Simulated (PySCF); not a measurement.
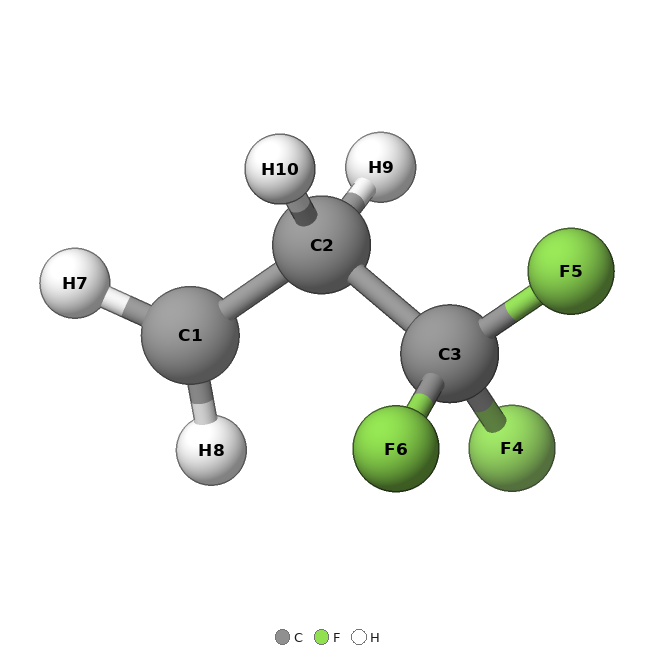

State: neutral, doublet. The computed structure is the end point of a GFN2-xTB optimisation. No frequency run is at hand to confirm it as a minimum. Method: UKS B3LYP, pcH-1 on C F H, non-relativistic (PySCF 2.14.0). Fermi-contact and spin-dipolar terms alone, no spin-orbit part.

### Which nucleus has the largest dipolar (anisotropic) hyperfine coupling?

13C at C1: principal values −83.4, −82.8, 166.2 MHz.

List the isotropic and dipolar parts for the nuclei with the largest dipolar parts, one of each equivalent set.

```tsv
atom	isotope	a_iso (MHz)	dipolar part (MHz)
C1	13C	91.0	−83.4, −82.8, 166.2
H7	1H	−65.7	−40.2, −0.5, 40.7
H8	1H	−65.5	−40.1, −0.5, 40.6
F6	19F	1.4	−7.3, −3.5, 10.8
H10	1H	46.8	−4.9, −4.6, 9.5
H9	1H	152.7	−5.9, −3.2, 9.1
F5	19F	−1.7	−3.6, −2.6, 6.2
F4	19F	−1.1	−3.5, −1.7, 5.2
```

Cost: the PySCF run behind this (10 atoms in its input) took 23 s (wall time) on one thread of Arm Neoverse V2, with a peak memory of 0.67 GiB. The host was shared with other jobs, which can slow a run.
